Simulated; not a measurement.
System: BaFeO₃, space group Pm-3m (No. 221) (cell built by us, not taken from a database).

The given structure:
```yaml
crystal:
  lattice:
    - [3.94850, 0.00000, 0.00000]
    - [0.00000, 3.94850, 0.00000]
    - [0.00000, 0.00000, 3.94850]
  atoms:
    - { symbol: Ba, position: [0.00000, 0.00000, 0.00000] }
    - { symbol: Fe, position: [0.50000, 0.50000, 0.50000] }
    - { symbol: O, position: [0.00000, 0.50000, 0.50000] }
    - { symbol: O, position: [0.50000, 0.00000, 0.50000] }
    - { symbol: O, position: [0.50000, 0.50000, 0.00000] }
```

Calculation: elastic stress-strain coefficients at zero temperature from small strains of the given cell, Voigt order xx yy zz yz xz xy, Cartesian axes of the cell vectors; plane waves with PAW datasets, Γ-centred k mesh. Level: PBE, collinear spin. The state reached is ferromagnetic.

wave cutoff 420 eV; k mesh 10×10×10; occupations Gaussian; smearing width 0.2 eV; ions relaxed; strain amplitude 0.005.

Describe the result: the stiffness matrix in Voigt order.

All six eigenvalues of the matrix are positive (the least is 111 GPa), so the crystal is mechanically stable. Over all directions E runs from 162 to 263 GPa, a ratio of 1.62. E is 162 GPa along x, y and z alike, and 263 GPa along the body diagonal x + y + z. The Hill averages are K = 139 GPa and G = 88 GPa, Poisson's ratio 0.24; K/G = 1.58.

Stiffness matrix C (GPa), Voigt order:
```
       xx     yy     zz     yz     xz     xy
xx  221.9   97.6   97.6    0.0    0.0    0.0
yy   97.6  221.9   97.6    0.0    0.0    0.0
zz   97.6   97.6  221.9    0.0    0.0    0.0
yz    0.0    0.0    0.0  110.8    0.0    0.0
xz    0.0    0.0    0.0    0.0  110.8    0.0
xy    0.0    0.0    0.0    0.0    0.0  110.8
```

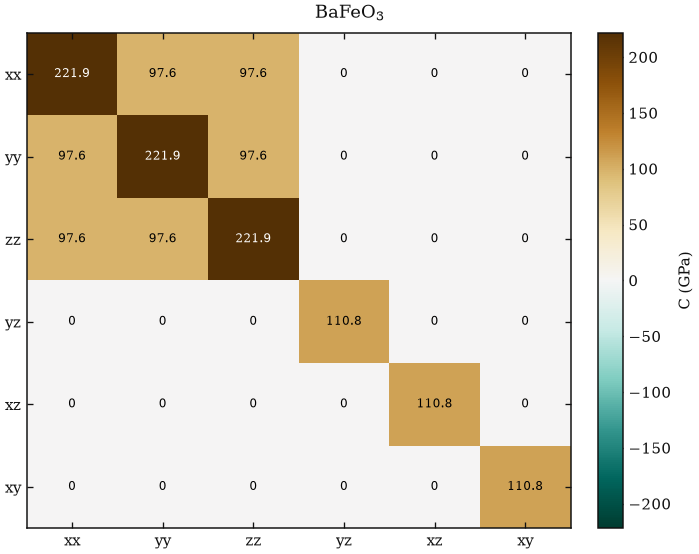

Limits of the calculation: another magnetic order may lie lower; metal sensitive to the k mesh.

Time and hardware: the PBE elastic-constant run behind this (5 atoms in its input) took 1.9 min of wall time on one thread of Intel Xeon 6975P-C (Granite Rapids), with a peak memory of 0.82 GiB. Launch command: `dft run input.yaml --threads 1 --pin off --max-ram 2560MiB --backend cpu --events-out ev --progress --plain --runs-dir out`. The host was shared, and the program was a development build.
